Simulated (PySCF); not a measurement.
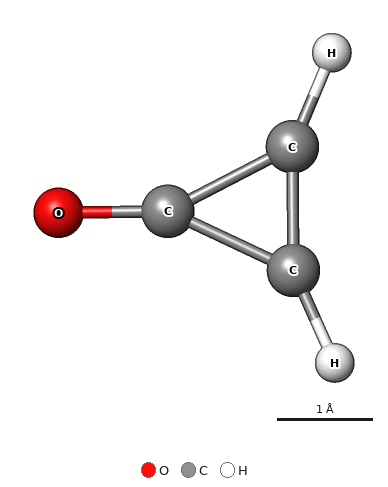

Fig. 1: The structure as given in the input (ball-and-stick view, seen on its broad side). Bond lengths as drawn: C–C 1.31 to 1.48 Å, C–H 1.08 Å and C–O 1.15 Å.

# Calculation of the molecule and its ions, with input and output: C3H2O (charge +1)

C3H2O, charge +1, multiplicity 2, SMILES O=C1[CH][CH+]1, computed with EOM-CCSD/ANO-RCC-VDZP, UHF, sfX2C (PySCF 2.14.0).

The geometry comes from this level: GFN2-xTB.

## The input (calc.py)
```python
import numpy
from pyscf import gto, cc

mol = gto.Mole()
mol.atom = '''
O     -0.639653    -2.674189     2.550563
C     -0.276448    -1.117074     1.065220
C      1.367840     0.380818    -0.618451
C     -1.049044     0.940932    -0.640655
H      3.327902     0.530824    -1.147687
H     -2.730598     1.938708    -1.208990
'''
mol.verbose = 3
mol.max_memory = 1860
mol.spin = 1
mol.basis = 'ano-rcc-vdzp'
mol.unit = 'bohr'
mol.symmetry = True
mol.charge = 1
mol.build()

calc0 = mol.UHF()
calc0 = calc0.x2c()
calc0.kernel()
if not calc0.converged:
    calc0 = calc0.newton().run(calc0.mo_coeff, calc0.mo_occ)

mycc = cc.CCSD(calc0)
mycc.kernel()
energy = mycc.e_tot
print('E = %.10f Eh' % energy)

e, vec = mycc.ipccsd(nroots=4)
roots = numpy.atleast_1d(e) * 27.211386
print('EOM-IP-CCSD roots (eV)')
for i, w in enumerate(roots, 1):
    print('%3d %10.4f' % (i, w))
```

Run on 1 thread of Arm Neoverse V1, 24 GiB of memory available, shared host.

Command:
```bash
OMP_NUM_THREADS=1 python calc.py
```

## Output
```
WARN: HOMO -0.201384050394153 >= LUMO -0.201384050394153

converged SCF energy = -189.38766143541  <S^2> = 0.7925951  2S+1 = 2.0421509
E(UCCSD) = -189.9484400244326  E_corr = -0.5607785890229191
E = -189.9484400244 Eh
EOM-IP-CCSD roots (eV)
  1    17.9632
  2    19.2697
  3    19.6301
  4    21.9200
```

## Key numbers

- outcome: converged
- total energy: −189.948440 hartree
- SCF energy: −189.387661 hartree
- correlation energy: −0.560779 hartree
- basis functions: 66
- T1 diagnostic: 0.028
- ⟨S²⟩: 0.793
- ionisation energy: 17.96, 19.27, 19.63 eV
- wall time: 63 s
- peak memory: 0.88 GiB

The record of the run, not the program, notes: dipole of an ion depends on the origin.
